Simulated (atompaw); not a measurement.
# Pseudopotential generation for Cd

Cadmium (Cd, Z = 48), core [Ar] 3d10, reference valence 4s2 4p6 4d10 5s2 5p0, valence charge 20. Computed at this level: PAW (atompaw) potential, PBEsol, scalar-relativistic, made with atompaw 4.2.0.5.

Input file:
```
Cd 48
GGA-PBESOL scalarrelativistic loggrid 1500 logderivrange -10 5 376
5 5 4 0 0 0
5 1 0
0 0 0
c
c
c
v
v
c
c
v
v
c
v
2
1.90 1.24 1.45 1.55
n
n
y
3.6
n
custom rrkj gramschmidtortho besselshape
bessel
1.65
1.90
1.45
1.90
1.90
1.90
```

The lines that ask for output files, and the closing END, are left off the end of the input.

Hardware: 1 CPU thread, shared host.

Run as:
```bash
atompaw < Cd.input > Cd.log
```

Output:
```
 Completed calculations for Cd (AE)

 Exchange-correlation type: GGA, Perdew-Burke-Ernzerhof modified (PBEsol)

 Radial integration grid is logarithmic
 r0 =   1.8068677E-04 h =   8.6729650E-03   n =      1500 rmax =   8.0000000E+01

 Scalar relativistic calculation

 AEatom converged in  31 iterations
   nz     =  48.00
   delta  =       9.502608649559E-17

 All Electron Orbital energies:
  n  l      occupancy      energy
  1  0      2.0000000E+00 -1.9485421E+03
  2  0      2.0000000E+00 -2.8930240E+02
  3  0      2.0000000E+00 -5.3901916E+01
  4  0      2.0000000E+00 -7.7767851E+00
  5  0      2.0000000E+00 -4.1896131E-01
  2  1      6.0000000E+00 -2.5963429E+02
  3  1      6.0000000E+00 -4.4171466E+01
  4  1      6.0000000E+00 -4.9165739E+00
  5  1      0.0000000E+00 -8.4010156E-02
  3  2      1.0000000E+01 -2.8932291E+01
  4  2      1.0000000E+01 -8.6211480E-01

 Total energy
   Total                    :   -11184.10171007191275

 ---
 Completed calculations for Cd (SC)

 Exchange-correlation type: GGA, Perdew-Burke-Ernzerhof modified (PBEsol)

 Radial integration grid is logarithmic
 r0 =   1.8068677E-04 h =   8.6729650E-03   n =      1500 rmax =   8.0000000E+01

 Scalar relativistic calculation

 SCatom converged in   4 iterations
   nz     =  48.00
   delta  =       5.372247748406E-17

 Valence Electron Orbital energies:
  n  l      occupancy      energy
   4  0      2.0000000E+00 -7.7767851E+00
   5  0      2.0000000E+00 -4.1896131E-01
   4  1      6.0000000E+00 -4.9165739E+00
   5  1      0.0000000E+00 -8.4010156E-02
   4  2      1.0000000E+01 -8.6211481E-01

 Total energy
   Total                    :   -11184.10171007150893
   Valence                  :     -600.85992852608661

 PAW parameters:
       lmax =            2
         rc =    1.9038651241192739
        irc =         1069
   rc_shape =    1.2446577022637730
    rc_vloc =    1.4549840025107905
    rc_core =    1.5595338299158963
   Vloc: truncated form - Vps(r)=A.sin(qr)/r for r<rc
   Projector type: RRKJ pseudization + Gram-Schmidt ortho.
   Bessel compensation charge shape zeroed at   1.2447E+00

 Number of basis functions     6
 No.   n  nodes  l      Energy         Cp coeff         Occ
  1    4    3    0   -0.7776785E+01  0.1000000E+01  0.2000000E+01
  2    5    4    0   -0.4189613E+00  0.6563284E+00  0.2000000E+01
  3    4    2    1   -0.4916574E+01  0.1000000E+01  0.6000000E+01
  4    5    3    1   -0.8401016E-01  0.1034527E+01  0.0000000E+00
  5    4    1    2   -0.8621148E+00  0.1000000E+01  0.1000000E+02
  6  999    2    2    0.3600000E+01  0.4930976E+00  0.0000000E+00

 Eigenvalues of overlap operator (in the basis of projectors):
    1        5.39406220E-01
    2        6.14249859E-01
    3        1.69352691E+00
    4        1.95909005E+01
    5        3.04355688E+01
    6        5.00285184E+02

 Orbital leakage outside PAW augmentation regions
   orb  is_core?  %out_of_sphere
   1 0    T           0.00
   2 0    T           0.00
   3 0    T           0.00
   4 0    F           0.47
   5 0    F          82.79
   2 1    T           0.00
   3 1    T           0.00
   4 1    F           1.49
   5 1    F          95.80
   3 2    T           0.00
   4 2    F          13.68

 Summary of PAW energies
   Total valence energy     :   -600.86916161460772
   Smooth energy            :    238.08601693493728
   One center               :   -838.95517854954505
   Smooth kinetic           :     75.77280721739025
   Vloc energy              :     65.42398198906028
   Smooth exch-corr         :    -21.78720663538202
   One-center xc            :   -281.54572946431563
```

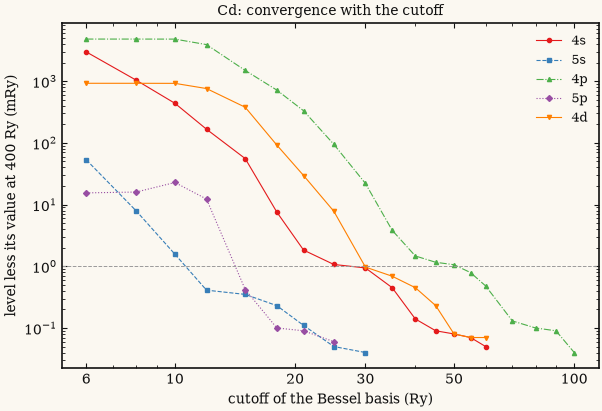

*The pseudo-atom Hamiltonian at the reference potential is diagonalised in spherical Bessel functions (20 bohr box) up to the cutoff. Curves: distance of each valence level from its value at 400 Ry.*

- Cutoffs from which each level stays within 1 mRy: 4s: 30 Ry; 5s: 12 Ry; 4p: 55 Ry; 5p: 15 Ry; 4d: 30 Ry.
- Cutoffs for 10 and 1 mRy in the occupation-weighted sum of levels: 45 Ry and 80 Ry, on the ladder of cutoffs that was run.
- Hardest occupied shell: 4p: its level needs 55 Ry to come within 1 mRy, against 30 Ry for 4s.

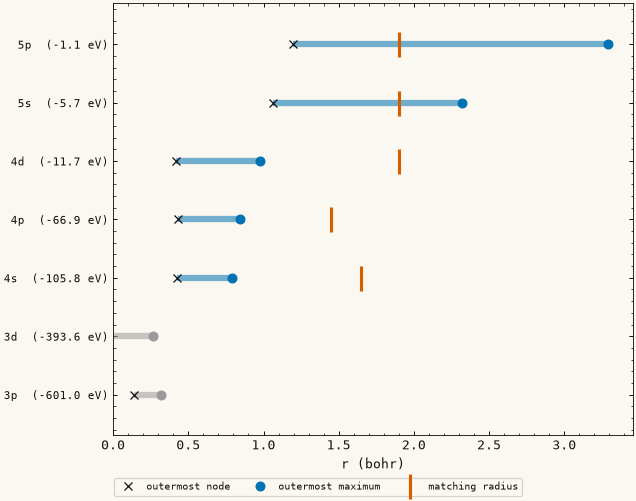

*Outer shells of the all-electron reference atom: each bar runs from the outermost node (or the nucleus) to the outermost maximum of u(r); the tick is the radius chosen for the pseudo-wave. Shells without a tick have no pseudo-wave of their own. Levels, nodes and maxima are from ld1.x, scalar-relativistic.*

- Radii against the shells: 4s: 1.65 bohr, outside the maximum; 4p: 1.45 bohr, outside the maximum; 4d: 1.90 bohr, outside the maximum; 5s: 1.90 bohr, between node and maximum; 5p: 1.90 bohr, between node and maximum.

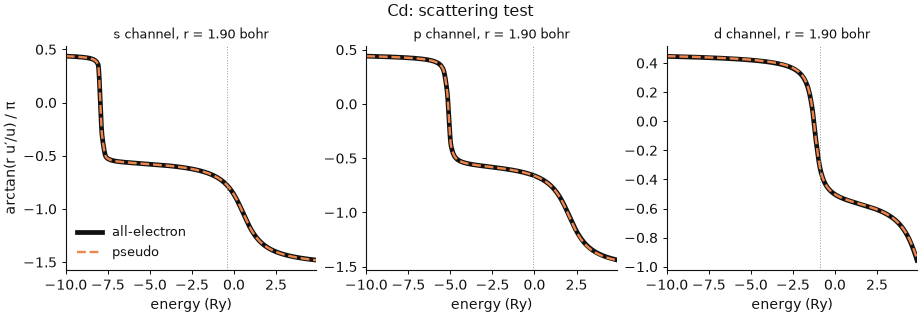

*Unwrapped phase arctan(r u′/u) in units of π against energy, all-electron (solid) and pseudo (dashed); the pseudo phase is matched to the all-electron one at the reference energy. Here u = r R(r). The dotted line marks the reference energy of the channel.*

- Poles, where the radial function vanishes at the test radius: s: all-electron at -7.7 Ry, pseudo at -7.7 Ry; p: all-electron at -4.7 Ry, pseudo at -4.7 Ry; d: all-electron at -0.0 Ry, pseudo at -0.0 Ry.
- Ghost states: the plot shows none: the two phases stay within 0.03 rad of each other in all channels drawn. The separate test gives: no ghost state below the valence levels in the s, p, d, f channels.

Summary:

- outcome: generated
- cutoffs needed: 45 Ry and 80 Ry (the cutoffs, on a coarse ladder, from which the occupation-weighted sum of valence levels, in a spherical-Bessel basis at the reference potential, stays within 10 and 1 mRy of its value at 400 Ry); ghost states and empty shells don't enter this sum
- ghost test: no ghost state below the valence levels in the s, p, d, f channels (spherical-Bessel basis up to 400 Ry, 20 bohr box)
- lowest eigenvalue of the overlap operator S in a Bessel basis (separate test): 0.52 (s channel)
- overlap eigenvalues printed by atompaw (projector basis): 0.539, 0.614, 1.69, 19.6, 30.4, 500
- share of each valence orbital outside the PAW sphere: 4s 0 %, 5s 83 %, 4p 1 %, 5p 96 %, 4d 14 %
- range over which the phases arctan(r u′/u) at the test radius agree within 0.05 rad (a looser test near the poles than one of phase shifts): s: over the whole range computed; p: over the whole range computed; d: over the whole range computed
- valence energy, all-electron and PAW: −600.8599 and −600.8692 Ry
- wall time: 5.4 s

Remarks:

The PAW valence energy misses the all-electron one by 9 mRy, where the two should agree.
